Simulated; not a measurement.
# LiBr(001) slab, 2 layers: from the cell to its phonons

How does LiBr(001) slab, 2 layers vibrate, and is this structure a minimum?

Main program and level: unnamed code; DFT PBEsol, scalar-relativistic, plane waves, PAW; PAW set soft_1.

### Step 1. Starting point

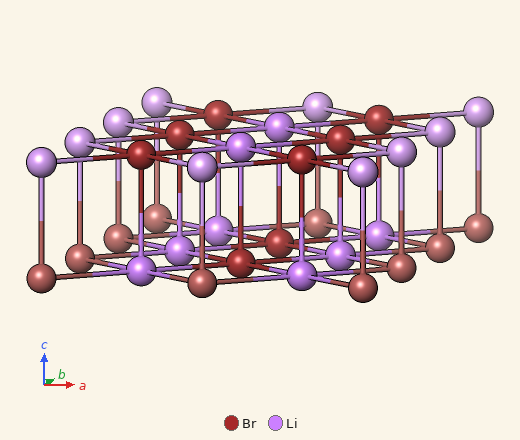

The starting structure, seen slightly off an axis (bromine red, lithium purple). 1×2×1 cells are drawn. Some periodic images of atoms are drawn too.

The cell holds 4 atoms: 2 Br and 2 Li. Its edges and angles: a = 3.889 Å, b = 3.889 Å, c = 15.750 Å, α = 90.0°, β = 90.0°, γ = 90.0°. Vacuum lies along c.

### Step 2. Bringing the structure to rest

The cell and atoms are relaxed, since residual forces and stress would shift the frequencies.

The program solves this slab on a cell height of its own, 29.3 Å, in place of the one typed.

Input file input.yaml:

```yaml
crystal:
  lattice:
    - [2.75, 2.75, 0.0]
    - [-2.75, 2.75, 0.0]
    - [0.0, 0.0, 15.75]
  atoms:
    - { symbol: Br, position: [0.5, 0.5, 0.412698] }
    - { symbol: Br, position: [0.0, 0.0, 0.587302] }
    - { symbol: Li, position: [0.0, 0.0, 0.412698] }
    - { symbol: Li, position: [0.5, 0.5, 0.587302] }
  periodic: [true, true, false]
kpoints:
  mp_grid: { grid: [6, 6, 1] }
hamiltonian:
  xc: pbesol
  pseudopotentials: { kind: paw, paw: { folder: soft_1 }, xc_functional: pbe }
scf:
  occupations: { method: gaussian, width: 0.02 }
output:
  forces: true
  stress: true
  eigenvalues: true
  write_density: true
  write_potential: true
  elf: true
  volumetric_format: npy
relax:
  adjacent_minimum: "off"
  f_tol: 0.005
  max_steps: 80
  cell: { stress_2d_tol: 0.02 }
```

Started as:

```bash
$ dft run input.yaml --threads 4 --pin off --max-ram 16384MiB --backend cpu --events-out ev --progress --plain --runs-dir out
```

Numbers of over 12 decimals in the logs are rounded to 6 here.

What it wrote:

```text
Warning: crystal.periodic: the lattice vector that does not repeat stood 0.000° off the slab's normal, 15.750 Å along it as the deck builds it. The run solves the slab on a vector along the normal, 29.300 Å long, with every atom where it was (on the deck's vector they left 13.00 Å outside them, and the widest stretch free of ions among them is 2.75 Å). A fractional position that the run reports is one of the run's ce [...]
crystal.periodic: the lattice vector that does not repeat stood 0.000° off the slab's normal, 15.750 Å along it as the deck builds it. The run solves the slab on a vector along the normal, 29.300 Å long, with every atom where it was (on the deck's vector they left 13.00 Å outside them, and the widest stretch free of ions among them is 2.75 Å). A fractional position that the run reports is one of the run's cell, which [...]
Engine: dft, aarch64-unknown-linux-gnu
Pseudopotentials: kind: paw
Pseudopotential: Br, paw, valence charge 7, recommended cutoff 420 eV (normal), soft_1/Br.paw
Pseudopotential: Li, paw, valence charge 3, recommended cutoff 420 eV (normal), soft_1/Li.paw
Functional definition: PBEsol
  exchange = pbesol_x
  correlation = pbesol_c
Crystal: 4 atoms, lattice volume = 443.163 Å³
Basis set: ecut = 420 eV, 8745 PW (Γ), exchange–correlation on 54×54×400 points (8 copies of the dense FFT grid, shifted against one another)
Bands: 14, of which v1, the nominal top of the filled ones, is band 10 counted from 1 (9 counted from 0)
Symmetry: 16 space group operations
Space group: P4/nmm (ITA 129), of the structure as read, at distance tolerance 7.6e-5 Å
k-points: 10 of 36
Non-local potential: Br, projectors of the file, l = 0: 2, l = 1: 2, l = 2: 2
Non-local potential: Li, projectors of the file, l = 0: 3, l = 1: 2, l = 2: 1
PAW form: soft (Blöchl's): semilocal exchange-correlation on the pseudo side does not see the compensation charge
PAW frozen core: Br, regenerated for the run's functional, and the local potential with it (the file was generated under x = pbe(κ = 0.804, μ = 0.219515), c = pbe(β = 0.066725))
PAW one-centre angular grid: Br, 110 points (default); XC on 64 Gauss nodes
PAW one-centre angular grid: Li, 110 points (default); XC on 64 Gauss nodes
Initial density: superposition of atomic densities (neutral atoms: chi_scale 0, normalization atom)
Initial wavefunctions: pseudopotential atomic-orbital guess
Functional: x = pbesol(κ = 0.804, μ = 0.123457), c = pbesol(β = 0.046)
SCF iter   1: F=—  HF=-5885.137602 eV  |F-HF|=—  |Δ(HF+E_count)|=         —  Δρ=8.15e-3  dr2=1.06e0  ethr=3.10e-3  ⟨swp⟩=13.7  Hψ=1405  notcnv=0
preconditioner: auto → Resta (q_TF=auto, 1.628 Å⁻¹)  ε∞=1.4  [insulator: Δε(μ)=5.295 eV  Ē_g=11.387 eV  σ=0.020 eV  W_gap=1.00  n_scr=18 (ndim 8)  ℏωp=7.1 eV  f_vac=0.718  D(μ)=0.00/eV (n_scr^D=0)  ε∞_Penn≈1.4  vacuum switching on, ρ_ref=9.4e-3 e/Å³]
SCF iter   2: F=—  HF=-5884.806175 eV  |F-HF|=—  |Δ(HF+E_count)|=   3.31e-1  Δρ=3.40e-3  dr2=8.45e-2  ethr=3.10e-3  ⟨swp⟩=2.7  Hψ=332  notcnv=0
SCF iter   3: F=—  HF=-5884.811583 eV  |F-HF|=—  |Δ(HF+E_count)|=   5.41e-3  Δρ=1.42e-3  dr2=1.48e-2  ethr=4.22e-4  ⟨swp⟩=4.1  Hψ=286  notcnv=0
SCF iter   4: F=—  HF=-5884.818841 eV  |F-HF|=—  |Δ(HF+E_count)|=   7.26e-3  Δρ=2.94e-4  dr2=1.12e-3  ethr=7.39e-5  ⟨swp⟩=4.9  Hψ=347  notcnv=0  defer=1
SCF iter   5: F=—  HF=-5884.818987 eV  |F-HF|=—  |Δ(HF+E_count)|=   1.46e-4  Δρ=8.79e-5  dr2=2.35e-5  ethr=5.62e-6  ⟨swp⟩=2.9  Hψ=314  notcnv=0
SCF iter   6: F=—  HF=-5884.818910 eV  |F-HF|=—  |Δ(HF+E_count)|=   7.63e-5  Δρ=1.01e-5  dr2=3.56e-7  ethr=1.17e-7  ⟨swp⟩=2.8  Hψ=275  notcnv=0
SCF iter   7: F=-5884.818911 eV  HF=-5884.818911 eV  |F-HF|=2.21e-8  |Δ(HF+E_count)|=   7.89e-7  Δρ=1.30e-6  dr2=7.49e-9  ethr=5.00e-10  ⟨swp⟩=17.6  Hψ=1473  notcnv=0
SCF 1 converged in 7 iterations: F = -5884.818911 eV  dr2 = 7.49e-9
  greatest PAW one-centre occupation: 0.999 electrons in one spin orbital (limit 2), on the Li atom at site 3 (counted from 0), in its partial waves of l = 0
relax step   1: F+E_penalty+E_count = -5884.81891102 eV  Δ(F+E_penalty+E_count) = +0.000e0 eV  max|allowed force component| = 3.358e-1 eV/Å  Δτ_max = 0.0000 Å  P = -1.780 N/m  Ω = 443.163 Å³  fix = [c, alpha, beta]  reactions: c +0.000 N/m  (7 SCF iters, dr2 threshold 1.00e-7 eV, accepted)
Crystal: 4 atoms, lattice volume = 432.076 Å³
Basis set: ecut = 420 eV, 8481 PW (Γ), exchange–correlation on 54×54×400 points (8 copies of the dense FFT grid, shifted against one another)
Initial density: handed on by an earlier stage of this run
Initial wavefunctions: those handed on with the density
iter 1 solved again at ethr=5.45e-5 eV; its pass at ethr=3.10e-3 eV (dr2=1.09e-2 eV) is discarded
SCF iter   1: F=—  HF=-5884.936994 eV  |F-HF|=—  |Δ(HF+E_count)|=         —  Δρ=1.24e-3  dr2=1.01e-2  ethr=5.45e-5  ⟨swp⟩=2.7  Hψ=1372  notcnv=0
preconditioner: auto → none  [insulator: Δε(μ)=4.873 eV  Ē_g=10.964 eV  σ=0.020 eV  W_gap=1.00  n_scr=14 (ndim 8)  ℏωp=7.1 eV  f_vac=0.763  D(μ)=0.00/eV (n_scr^D=0)  ε∞_Penn≈1.4]
SCF iter   2: F=—  HF=-5884.942525 eV  |F-HF|=—  |Δ(HF+E_count)|=   5.53e-3  Δρ=5.88e-4  dr2=1.78e-3  ethr=5.06e-5  ⟨swp⟩=3.2  Hψ=275  notcnv=0
SCF iter   3: F=—  HF=-5884.945382 eV  |F-HF|=—  |Δ(HF+E_count)|=   2.86e-3  Δρ=1.30e-4  dr2=1.71e-4  ethr=8.90e-6  ⟨swp⟩=4.2  Hψ=314  notcnv=0
SCF iter   4: F=—  HF=-5884.945305 eV  |F-HF|=—  |Δ(HF+E_count)|=   7.70e-5  Δρ=4.93e-5  dr2=2.63e-5  ethr=8.55e-7  ⟨swp⟩=3.2  Hψ=322  notcnv=0
SCF iter   5: F=—  HF=-5884.945310 eV  |F-HF|=—  |Δ(HF+E_count)|=   4.44e-6  Δρ=1.49e-5  dr2=1.04e-6  ethr=1.31e-7  ⟨swp⟩=2.1  Hψ=216  notcnv=0
SCF iter   6: F=-5884.945311 eV  HF=-5884.945311 eV  |F-HF|=7.74e-8  |Δ(HF+E_count)|=   1.31e-6  Δρ=2.62e-6  dr2=2.98e-8  ethr=2.00e-9  ⟨swp⟩=17.8  Hψ=1441  notcnv=0
SCF 2 converged in 6 iterations: F = -5884.945311 eV  dr2 = 2.98e-8
relax step   2: F+E_penalty+E_count = -5884.94531113 eV  Δ(F+E_penalty+E_count) = -1.264e-1 eV  max|allowed force component| = 1.166e-1 eV/Å  Δτ_max = 0.1968 Å  P = -1.418 N/m  Ω = 432.076 Å³  energy of the carried Pulay correction = +9.674e-5 eV  fix = [c, alpha, beta]  reactions: c +0.000 N/m  (6 SCF iters, dr2 threshold 4.00e-7 eV, accepted)
Crystal: 4 atoms, lattice volume = 415.988 Å³
Basis set: ecut = 420 eV, 8089 PW (Γ), exchange–correlation on 54×54×400 points (8 copies of the dense FFT grid, shifted against one another)
iter 1 solved again at ethr=1.05e-3 eV; its pass at ethr=3.10e-3 eV (dr2=2.11e-1 eV) is discarded
SCF iter   1: F=—  HF=-5884.894276 eV  |F-HF|=—  |Δ(HF+E_count)|=         —  Δρ=3.87e-3  dr2=2.21e-1  ethr=1.05e-3  ⟨swp⟩=1.9  Hψ=1342  notcnv=0
preconditioner: auto → none  [insulator: Δε(μ)=5.282 eV  Ē_g=11.493 eV  σ=0.020 eV  W_gap=1.00  n_scr=14 (ndim 8)  ℏωp=7.3 eV  f_vac=0.772  D(μ)=0.00/eV (n_scr^D=0)  ε∞_Penn≈1.4]
SCF iter   2: F=—  HF=-5884.841528 eV  |F-HF|=—  |Δ(HF+E_count)|=   5.27e-2  Δρ=1.61e-3  dr2=2.96e-2  ethr=1.05e-3  ⟨swp⟩=3.1  Hψ=312  notcnv=0
SCF iter   3: F=—  HF=-5884.833860 eV  |F-HF|=—  |Δ(HF+E_count)|=   7.67e-3  Δρ=7.25e-4  dr2=1.47e-3  ethr=1.48e-4  ⟨swp⟩=3.2  Hψ=286  notcnv=0
SCF iter   4: F=—  HF=-5884.834989 eV  |F-HF|=—  |Δ(HF+E_count)|=   1.13e-3  Δρ=7.54e-5  dr2=1.58e-5  ethr=7.35e-6  ⟨swp⟩=4.4  Hψ=374  notcnv=0
SCF iter   5: F=—  HF=-5884.834893 eV  |F-HF|=—  |Δ(HF+E_count)|=   9.59e-5  Δρ=1.31e-5  dr2=6.89e-7  ethr=7.92e-8  ⟨swp⟩=2.6  Hψ=298  notcnv=0
SCF iter   6: F=-5884.834893 eV  HF=-5884.834893 eV  |F-HF|=1.45e-8  |Δ(HF+E_count)|=   1.72e-7  Δρ=3.25e-6  dr2=2.83e-8  ethr=2.00e-9  ⟨swp⟩=17.3  Hψ=1478  notcnv=0
SCF 3 converged in 6 iterations: F = -5884.834893 eV  dr2 = 2.83e-8
  greatest PAW one-centre occupation: 1.000 electrons in one spin orbital (limit 2), on the Li atom at site 3 (counted from 0), in its partial waves of l = 0
relax step   3: F+E_penalty+E_count = -5884.83489326 eV  Δ(F+E_penalty+E_count) = +1.104e-1 eV  max|allowed force component| = 8.206e-1 eV/Å  Δτ_max = 0.1961 Å  P = -0.140 N/m  Ω = 415.988 Å³  energy of the carried Pulay correction = +2.416e-4 eV  fix = [c, alpha, beta]  (6 SCF iters, dr2 threshold 4.00e-7 eV, rejected (line search))
[...]
relax step   4: F+E_penalty+E_count = -5884.98519511 eV  Δ(F+E_penalty+E_count) = -3.988e-2 eV  max|allowed force component| = 5.448e-2 eV/Å  Δτ_max = 0.0559 Å  P = -0.813 N/m  Ω = 419.023 Å³  energy of the carried Pulay correction = +2.138e-4 eV  fix = [c, alpha, beta]  reactions: c +0.000 N/m  (9 SCF iters, accepted)
[...]
relax step   5: F+E_penalty+E_count = -5884.99879643 eV  Δ(F+E_penalty+E_count) = -1.360e-2 eV  max|allowed force component| = 1.557e-2 eV/Å  Δτ_max = 0.0188 Å  P = +0.099 N/m  Ω = 401.963 Å³  energy of the carried Pulay correction = +3.723e-4 eV  fix = [c, alpha, beta]  reactions: c +0.000 N/m  (5 SCF iters, dr2 threshold 4.00e-7 eV, accepted)
[...]
relax step   6: F+E_penalty+E_count = -5884.99913907 eV  Δ(F+E_penalty+E_count) = -3.426e-4 eV  max|allowed force component| = 6.778e-3 eV/Å  Δτ_max = 0.0117 Å  P = +0.018 N/m  Ω = 403.766 Å³  energy of the carried Pulay correction = +3.553e-4 eV  fix = [c, alpha, beta]  reactions: c +0.000 N/m  (5 SCF iters, dr2 threshold 1.52e-8 eV, accepted)
[...]
relax step   7: F+E_penalty+E_count = -5884.99917431 eV  Δ(F+E_penalty+E_count) = -3.525e-5 eV  max|allowed force component| = 2.058e-3 eV/Å  Δτ_max = 0.0037 Å  P = -0.000 N/m  Ω = 403.977 Å³  energy of the carried Pulay correction = +3.533e-4 eV  fix = [c, alpha, beta]  reactions: c +0.000 N/m  (5 SCF iters, dr2 threshold 2.87e-9 eV, accepted)
Basis set: ecut = 420 eV, 7865 PW (Γ), exchange–correlation on 50×50×400 points (8 copies of the dense FFT grid, shifted against one another)
Initial wavefunctions: pseudopotential atomic-orbital guess (no wavefunctions were taken with the density)
iter 1 solved again at ethr=1.50e-6 eV; its pass at ethr=3.10e-3 eV (dr2=3.00e-4 eV) is discarded
SCF iter   1: F=—  HF=-5884.998899 eV  |F-HF|=—  |Δ(HF+E_count)|=         —  Δρ=2.21e-5  dr2=2.21e-7  ethr=1.50e-6  ⟨swp⟩=4.9  Hψ=1905  notcnv=0
eigensolver tolerance schedule: the retry pair's looser diagonalisation over-reported the residual by 1360.23 of it (diagonalisation noise at 1.93 of the residual, at the tolerance the schedule requests for it); recorded, not acted on — ethr = c·dr2/N_el stays at c = 1.0e-1
SCF iter   2: F=—  HF=-5884.998776 eV  |F-HF|=—  |Δ(HF+E_count)|=   1.23e-4  Δρ=1.12e-5  dr2=5.45e-8  ethr=1.10e-9  ⟨swp⟩=3.7  Hψ=375  notcnv=0
SCF iter   3: F=—  HF=-5884.998776 eV  |F-HF|=—  |Δ(HF+E_count)|=   3.46e-7  Δρ=9.46e-7  dr2=6.41e-9  ethr=2.73e-10  ⟨swp⟩=2.1  Hψ=230  notcnv=0
SCF iter   4: F=—  HF=-5884.998776 eV  |F-HF|=—  |Δ(HF+E_count)|=   1.43e-9  Δρ=2.76e-7  dr2=2.37e-10  ethr=3.21e-11  ⟨swp⟩=3.4  Hψ=261  notcnv=0
SCF iter   5: F=—  HF=-5884.998776 eV  |F-HF|=—  |Δ(HF+E_count)|=  6.18e-11  Δρ=1.57e-7  dr2=3.49e-11  ethr=1.18e-12  ⟨swp⟩=2.7  Hψ=258  notcnv=0
SCF iter   6: F=-5884.998776 eV  HF=-5884.998776 eV  |F-HF|=1.82e-12  |Δ(HF+E_count)|=  5.64e-11  Δρ=3.11e-8  dr2=1.85e-12  ethr=1.00e-12  ⟨swp⟩=8.8  Hψ=971  notcnv=0
SCF 8 converged in 6 iterations: F = -5884.998776 eV  dr2 = 1.85e-12
relax step   8: F+E_penalty+E_count = -5884.99877629 eV  Δ(F+E_penalty+E_count) = +3.980e-4 eV  max|allowed force component| = 2.043e-3 eV/Å  Δτ_max = 0.0000 Å  P = +0.001 N/m  Ω = 403.977 Å³  fix = [c, alpha, beta]  reactions: c +0.000 N/m  stress off target by 7.77e-4 N/m on what of the cell is left free  SCF on the basis re-selected at this cell (its energy is not comparable with the rows above)  (6 SCF iters)
basis re-selected at this cell: Δ(F+E_penalty+E_count) = +3.980e-4 eV, ΔP = +0.001 N/m vs the last step (what re-selecting the basis moved, of the pressure what is left beyond the Pulay correction that the steps carried, after the strain that the cell walked since its last selection, with what the two solves' SCF thresholds leave and, on support functions, any second-order correction that the steps lacked; it is no measure of the basis error at this ecutwfc). The dense FFT grid was sized anew with the basis: this SCF ran on 25×25×200 points, the steps before it on 27×27×200, so part of this shift can come from that change (see relax.cell in the input reference). [rest of the remark cut]
SCF converged after 6 iterations
Free energy (F): -5884.998776 eV
Harris-Foulkes:  -5884.998776 eV  (|F-HF|=1.82e-12)
Internal energy: -5884.998776 eV  (E = F + TS)
E sigma→0 (E₀):  -5884.998776 eV
Fermi energy:    -4.154654 eV
--- Per-component energies (eV) ---
  E_band       = -375.762722
  E_kinetic    = 297.466849
  E_local      = -15398.995622  (includes V_loc(G=0)·N_el)
  E_nonlocal   = 64.646101
  E_hartree    = 7473.817722
  E_xc         = -408.898452
  E_vxc        = -242.803409  (∫ρ·V_xc dr)
  E_paw        = -4583.102906  (= ΣΔE_a)
  E_vpaw       = -43.712527  (= ΣTr[D̂ρ^β])
  E_aug_tail   = 0.000511  (compensation charges beyond the density's cutoff)
  E_ewald      = 6669.882478
  E_core_change = 0.184542  (= ΣΔE_core)
  E_smearing   = -0.000000  (= −TS)
  E_closure    = -0.000000  (closes the sum)
  Σ components = -5884.998776   (vs F -5884.998776, Δ=0.00e0)
--- Forces (eV/Å), atoms counted from 1 ---
  atom   1  Br     0.00000000     0.00000000     0.00204330
  atom   2  Br     0.00000000     0.00000000    -0.00204330
  atom   3  Li     0.00000000     0.00000000     0.00164893
  atom   4  Li     0.00000000     0.00000000    -0.00164893
  max |Σ_I F_I| component: 2.17e-19 eV/Å
--- 2D stress c σ (N/m, compression-positive) ---
        0.000777      -0.000000       0.000000
       -0.000000       0.000777       0.000000
        0.000000       0.000000       0.000000
  P = ½ c Tr σ = 0.0008 N/m
--- Band table (eV; the first three rows and the last of 10) ---
  k-point 0: bands = [... 6 lower, -7.4038, -7.3524, -6.8647, -6.8647, -1.6346 (-1.6346°), -0.7768 (-0.7773°), 0.1297, 0.1941]
  k-point 1: bands = [... 6 lower, -7.4992, -7.2782, -7.1785, -6.7948, -1.1109 (-1.1109°), -0.7013 (-0.7015°), 0.4059, 0.4352]
  k-point 2: bands = [... 6 lower, -8.0623, -7.2565, -6.9766, -6.6748, -0.8006, -0.2761 (-0.2761°), 0.6455, 0.9149]
  k-point 9: bands = [... 6 lower, -8.5971, -8.5971, -7.4707, -7.4707, -0.1399, -0.1399, 0.7491, 0.7491]
  ° read free of the cell's end (the report's vacuum.weakly_bound_levels)
--- Relaxed structure (7 steps of the walk, 6 accepted, 1 SCFs on fresh bases) ---
  F+E_penalty+E_count = -5884.99877629 eV   max|allowed force component| = 2.043e-3 eV/Å   (the final SCF, on the basis selected at the relaxed cell)
  cell:  # Å, volume = 403.9766 Å³
    - [2.625603, 2.625603, 0.0]
    - [-2.625603, 2.625603, 0.0]
    - [0.0, 0.0, 29.300026]
  atoms:
    - { symbol: Br, position: [0.5, 0.5, 0.218446] }
    - { symbol: Br, position: [0, 0, 0.319096] }
    - { symbol: Li, position: [0, 0, 0.230836] }
    - { symbol: Li, position: [0.5, 0.5, 0.306706] }
```

Run time: 13 s. Hardware: 4 threads of Arm Neoverse V1, shared host; peak memory 0.64 GiB.

Relaxation path:

```tsv
step	energy less that of the first step (eV)	largest force component (eV/Å)	volume (Å³)
1	0.0000	0.3358	443.16
2	-0.1264	0.1166	432.08
3	-0.0160	0.8206	415.99
4	-0.1663	0.0545	419.02
5	-0.1799	0.0156	401.96
6	-0.1802	0.0068	403.77
7	-0.1803	0.0021	403.98
8*	-0.1799	0.0020	403.98
```

Relaxation steps marked * repeat the geometry before them on a plane-wave basis chosen anew for their cell, so energy and pressure can jump there. Relaxation step 3 was tried and not accepted.

The run keeps the 16 symmetry operations that it works with, so distortions that break them were not tested.

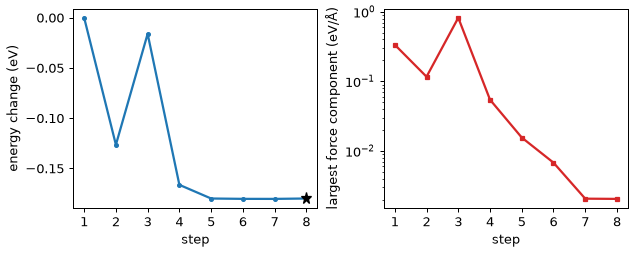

Energy and largest force along the relaxation. Stars mark steps on a basis chosen anew.

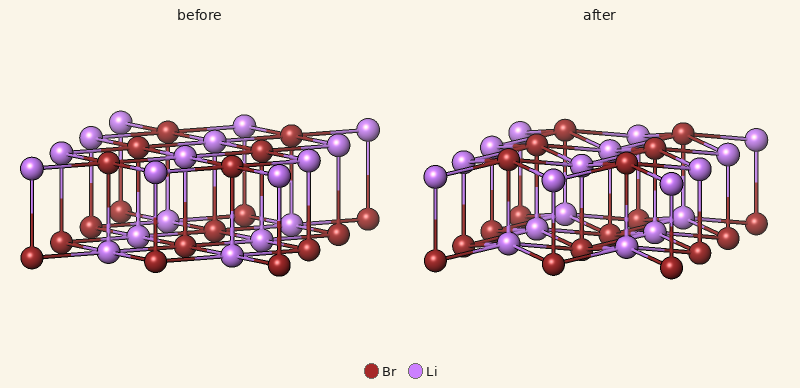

Before and after, at one scale.

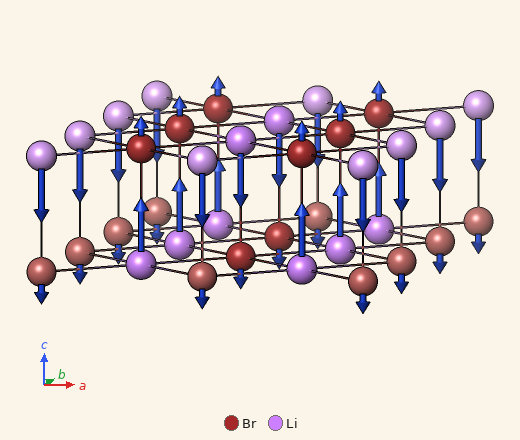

Displacements in the relaxation, exaggerated, measured against the changing cell; the longest in the cell stands for 0.26 Å. 1×2×1 cells are drawn. Some periodic images of atoms are drawn too.

```tsv
cell as run	before	after	change
a (Å)	3.889	3.713	-4.5 %
b (Å)	3.889	3.713	-4.5 %
```

The atoms that moved most (Å, along periodic axes as changes of fractional coordinates times the final cell, across vacuum about the mean position):

```tsv
atom	dx	dy	dz	length
Li3	0.000	0.000	0.264	0.264
Li4	0.000	0.000	-0.264	0.264
Br1	0.000	0.000	-0.100	0.100
Br2	0.000	0.000	0.100	0.100
```

Final coordinates:

```xyz
4
Lattice="2.6256 2.6256 0.0000 -2.6256 2.6256 0.0000 0.0000 0.0000 29.3000" Properties=species:S:1:pos:R:3
Br    0.0000    2.6256    6.4005
Br    0.0000    0.0000    9.3495
Li    0.0000    0.0000    6.7635
Li    0.0000    2.6256    8.9865
```

This step gave:

| Property | Result |
| --- | --- |
| gap on the k-mesh | 5.040 eV |
| direct gap on mesh | 5.230 eV |
| area per atom | 3.447 Å² |

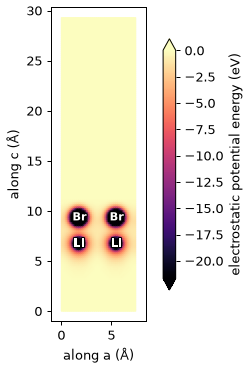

Electrostatic potential energy in the ac plane at fractional y = 0.000, with atoms of Br and Li within 0.2 Å of it. With pseudopotentials it is smooth inside the atoms' cores, unlike the true potential. The map starts off the cell's origin, so that atoms lie inside it.

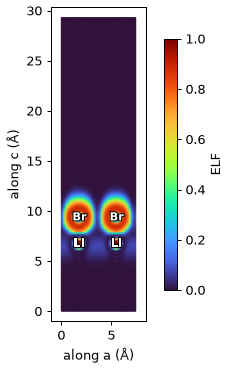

ELF in the ac plane at fractional y = 0.000, with atoms of Br and Li within 0.2 Å of it. It is the smooth field of the valence electrons, not physical close to the nuclei. The map starts off the cell's origin, so that atoms lie inside it.

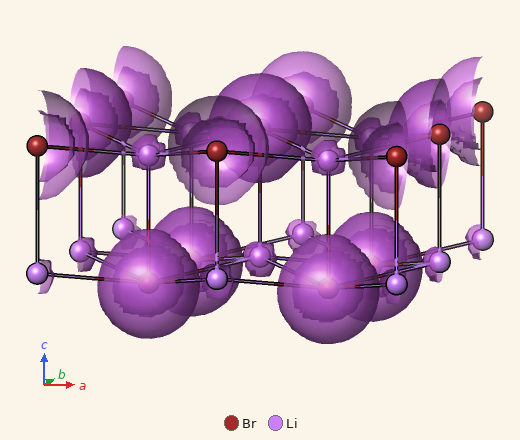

Surface of ELF = 0.85. 2×2×1 cells are drawn.

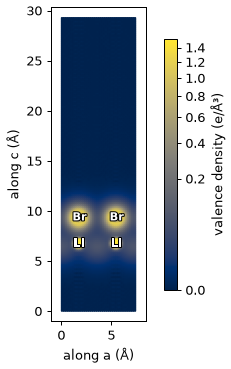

Valence density in the ac plane at fractional y = 0.000, with atoms of Br and Li within 0.2 Å of it. It is the smooth field of the valence electrons, not physical close to the nuclei. The map starts off the cell's origin, so that atoms lie inside it. The colour scale is stretched toward low values.

The cell shrank by 4.5 % in its periodic edges. From the first step to the last the energy fell by 0.180 eV, across changes of basis, and the largest move was 0.26 Å (Li3 and 1 other atom alike).

(Part 1 of 2 ends here.)

[Logs are printed without paths, hosts, clocks, repeated set-up lines and the standing remarks that a program may print on its own settings, such as how far it seeks lower states.]

[Hosts, paths, dates, database ids (printed as entryN), source tags and the programs' standing remarks are cut or masked in the printed files.]
